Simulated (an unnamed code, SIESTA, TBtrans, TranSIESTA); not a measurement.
# Green-function transport: two Cu(111) faces with their outer planes 4.4 Å apart

Aim: how much does the transmission of two Cu(111) faces with their outer planes 4.4 Å apart hang on the level of theory, and what does each level cost? The current runs along the third cell vector; the first and last atoms are layers of the leads.

Main program and level: SIESTA 5.4.2, TranSIESTA 5.4.2, TBtrans 5.4.2 and the unnamed code; PBE, numerical atomic orbitals (DZP), PseudoDojo norm-conserving files converted to PSML; other levels are named step by step, in the first sound run; inputs show where later runs differ.

In doubt: a PseudoDojo file used here is known to give poor structures and forces, which bears on pressures, cells, forces and phonons.

**1. Set-up**

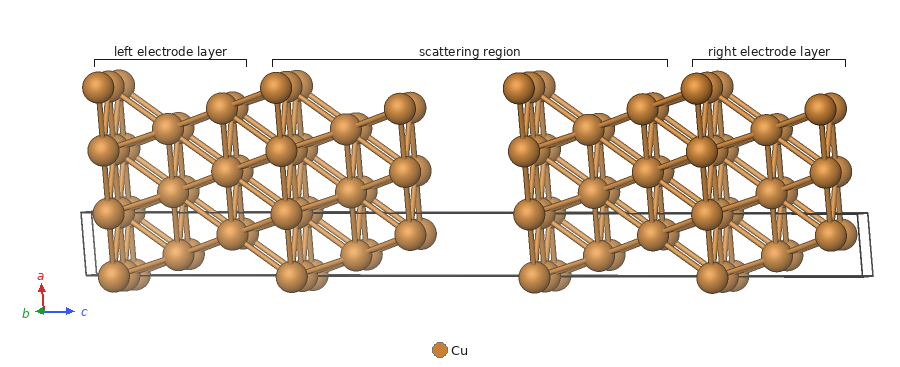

Start, viewed from the side, with the c axis across the page; copper orange. 3×2×1 cells are drawn. Some periodic images of atoms are drawn too.

The cell holds 12 atoms: 12 Cu. Cell: a = 2.574 Å, b = 2.574 Å, c = 27.517 Å, α = 90.0°, β = 90.0°, γ = 60.0°. Regions: left electrode layer, 3 atoms (3 Cu); scattering region, 6 atoms (6 Cu); right electrode layer, 3 atoms (3 Cu). The structure's axis is c.

Structure file:

```xyz
12
Lattice="2.5739 0.0000 0.0000 1.2869 2.2290 0.0000 0.0000 0.0000 27.5171" Properties=species:S:1:pos:R:3 pbc="T T T"
Cu    0.0000    0.0000    1.0508
Cu    1.2869    0.7430    3.1523
Cu    2.5739    1.4860    5.2539
Cu    0.0000    0.0000    7.3554
Cu    1.2869    0.7430    9.4570
Cu    2.5739    1.4860   11.5586
Cu    0.0000    0.0000   15.9586
Cu    1.2869    0.7430   18.0601
Cu    2.5739    1.4860   20.1617
Cu    0.0000    0.0000   22.2632
Cu    1.2869    0.7430   24.3648
Cu    2.5739    1.4860   26.4663
```

**2. Bulk run of the lead**

First the electrode alone: a periodic run of one principal layer, saved for the self-energies. Its Fermi level is the reference for all that follows.

The input, ELEC.fdf:

```
SystemLabel ELEC
NumberOfAtoms 3
NumberOfSpecies 1
%block ChemicalSpeciesLabel
  1 29 Cu
%endblock ChemicalSpeciesLabel
LatticeConstant 1.0 Ang
%block LatticeVectors
  2.573869 0.000000 0.000000
  1.286934 2.229036 0.000000
  0.000000 0.000000 6.304665
%endblock LatticeVectors
AtomicCoordinatesFormat Ang
%block AtomicCoordinatesAndAtomicSpecies
  0.000000 0.000000 1.050777 1
  1.286934 0.743012 3.152332 1
  2.573869 1.486024 5.253887 1
%endblock AtomicCoordinatesAndAtomicSpecies
XC.Functional GGA
XC.Authors PBE
PAO.BasisSize DZP
PAO.EnergyShift 0.01 Ry
PAO.SplitNorm 0.15
Mesh.Cutoff 300 Ry
ElectronicTemperature 300 K
Spin non-polarized
MaxSCFIterations 200
SCF.MustConverge true
SCF.DM.Tolerance 0.0001
SCF.H.Tolerance 0.001 eV
SCF.Mixer.Method Pulay
SCF.Mixer.Weight 0.05
SCF.Mixer.History 10
WriteMullikenPop 1
%block kgrid.MonkhorstPack
  10 0 0 0.0
  0 10 0 0.0
  0 0 16 0.0
%endblock kgrid.MonkhorstPack
Diag.ParallelOverK true
TS.HS.Save true
TS.DE.Save true
```

Run with:

```
$ OMP_NUM_THREADS=1 mpirun -n 4 siesta ELEC.fdf > dzp.lead.out
```

What it wrote:

```text
[set-up: chosen lines alone; mixer, timer, moment and ruler lines and repeats of a warning are left out throughout]
                           *  WELCOME TO SIESTA  *
reinit: Reading from file ELEC.fdf
reinit: System Label: ELEC
Semicore shell(s) with  8 electrons included in the valence for Cu
%block PAO.Basis                 # Define Basis set
# WARNING: This information might be incomplete!
Cu                    5                    # Species label, number of l-shells
 n=3   0   1                         # n, l, Nzeta
   2.152
   1.000
 n=4   0   2                         # n, l, Nzeta
   6.292      4.520
   1.000      1.000
 n=3   1   1                         # n, l, Nzeta
   2.384
   1.000
 n=4   1   1                         # n, l, Nzeta
   6.292
   1.000
 n=3   2   2                         # n, l, Nzeta
   4.057      2.474
   1.000      1.000
%endblock PAO.Basis
siesta: System type = bulk
initatomlists: Number of atoms, orbitals, and projectors:      3    57    54
redata: Spin configuration                          = none
redata: Mesh Cutoff                                 =   300.0000 Ry
redata: Max. number of SCF Iter                     =      200
Total number of electrons:    57.000000
siesta: k-grid: Number of k-points = 860
Attempting to read DM from file... Failed...
InitMesh: MESH = 24 x 24 x 72 = 41472
InitMesh: Mesh cutoff (required, used) =   300.000   320.398 Ry
[...]
iscf     Eharris(eV)        E_KS(eV)     FreeEng(eV)     dDmax    Ef(eV) dHmax(eV)
   scf:    1   -15344.131937   -15433.377579   -15433.385290  1.852031  3.752233 26.736284
   scf:    2   -15457.492676   -15445.823510   -15445.830769  0.358534  2.918923 22.424273
   scf:    3   -15483.107431   -15474.978180   -15474.980257  1.241837 -0.849146  0.224823
   scf:    4   -15474.995008   -15474.990156   -15474.992374  0.023111 -0.817094  0.262112
   scf:    5   -15474.980132   -15474.987189   -15474.989606  0.070566 -0.986134  0.273293
   scf:    6   -15474.995264   -15474.992288   -15474.994626  0.016340 -0.992355  0.074581
   scf:    7   -15474.987157   -15474.990872   -15474.993134  0.008142 -1.040005  0.177979
   scf:    8   -15474.993247   -15474.992580   -15474.994893  0.005737 -1.014231  0.011071
mix: Pulay -- inversion failed, > SVD [rank/size] 4 / 7
   scf:    9   -15474.992582   -15474.992583   -15474.994900  0.000868 -1.014512  0.002954
   scf:   10   -15474.992583   -15474.992583   -15474.994900  0.000024 -1.014362  0.002208
   scf:   11   -15474.992583   -15474.992583   -15474.994900  0.000024 -1.014256  0.002043
   scf:   12   -15474.992583   -15474.992583   -15474.994900  0.000310 -1.012719  0.000623
   scf:   13   -15474.992583   -15474.992584   -15474.994899  0.000277 -1.013174  0.003967
   scf:   14   -15474.992583   -15474.992583   -15474.994900  0.000167 -1.012782  0.000613
   scf:   15   -15474.992583   -15474.992583   -15474.994900  0.000033 -1.012716  0.000002
SCF Convergence by DM+H criterion
max |DM_out - DM_in|         :     0.0000325302
max |H_out - H_in|      (eV) :     0.0000022301
SCF cycle converged after 15 iterations
[...]
siesta: E_KS(eV) =           -15474.9926
[...]
Max    0.000018    constrained
[...]
siesta: Final energy (eV):
siesta:  Band Struct. =   -2094.296910
siesta:       Kinetic =    7095.382599
siesta:       Hartree =    4651.602925
siesta:         Edftu =       0.000000
siesta:       Eso     =       0.000000
siesta:    Ext. field =       0.000000
siesta:         Exch. =   -1806.920002
siesta:         Corr. =     -95.827488
siesta:     Bulk bias =       0.000000
siesta:   Exch.-corr. =   -1902.747491
siesta:  Ion-electron =  -16525.326271
siesta:       Ion-ion =   -8793.904346
siesta:       Ekinion =       0.000000
siesta: D3 dispersion =       0.000000
siesta:         Total =  -15474.992583
siesta:         Fermi =      -1.012716
[...]
WARNING: BASIS_ENTHALPY and BASIS_HARRIS_ENTHALPY files are deprecated. They will be removed in future releases.
[...]
Mulliken Atomic Populations:
Atom #   charge [q] valence [e]  Species
     1    -0.000000   19.000000  Cu
     2     0.000000   19.000000  Cu
     3    -0.000000   19.000000  Cu
--------------------
 Total     0.000000
[...]
Job completed
Job completed
```

The job ended after 11 s (4 MPI ranks of Arm Neoverse V2, shared host; peak memory 0.63 GiB).

This step gave:

```yaml
free_energy: -15474.9949 eV
fermi_energy: -1.013 eV
orbitals: 57
largest_coupling_past_the_next_principal_layer: 0 eV
```

SIESTA lists orbital radii in bohr. The longest on the lead's atoms, 6.29 bohr, is 3.33 Å, so two such orbitals overlap up to 6.66 Å; the nearest atoms of layers two apart are 8.54 Å apart. The projectors of the pseudopotentials let the Hamiltonian reach a little farther than the overlap.

The open system couples each principal layer to its neighbours alone. The stored Hamiltonian has no element past the next layer.

(Continued in part 2 of 5.)

[Logs are printed without paths, hosts, clocks, repeated set-up lines and the standing remarks that a program may print on its own settings, such as how far it seeks lower states.]

[Hosts, paths, dates, database ids (printed as entryN), source tags and the programs' standing remarks are cut or masked in the printed files.]

[The hand estimate by Mott's formula is printed only where it lies within 25 % of the full integral.]
